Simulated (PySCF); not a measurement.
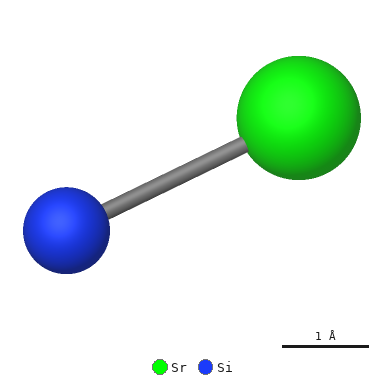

A diatomic species, drawn at its CCSD(T)/STO-3G (ROHF) bond length. Charge 0, triplet. Singly occupied orbitals: π↑↑. Program: PySCF 2.14.0; non-relativistic.

Give the equilibrium distance, the harmonic wavenumber and the dissociation energy to ground-configuration atoms with BP86/STO-3G (UKS); CCSD(T)/STO-3G (ROHF); CCSD/STO-3G (ROHF); HF/STO-3G (ROHF); HSE06/STO-3G (UKS); PBE/STO-3G (UKS); PBEsol/STO-3G (UKS).

The species is SrSi.

| level | r_e (Å) | ω_e (cm⁻¹) | D_e (eV) |
| --- | --- | --- | --- |
| BP86/STO-3G (UKS) | 2.955 | 254 | 1.17 |
| CCSD(T)/STO-3G (ROHF) | 3.076 | 202 | 0.50 |
| CCSD/STO-3G (ROHF) | 3.083 | 199 | 0.48 |
| HF/STO-3G (ROHF) | 3.215 | 166 | 0.38 |
| HSE06/STO-3G (UKS) | 2.975 | 242 | 1.05 |
| PBE/STO-3G (UKS) | 2.948 | 258 | 1.26 |
| PBEsol/STO-3G (UKS) | 2.925 | 267 | 1.34 |
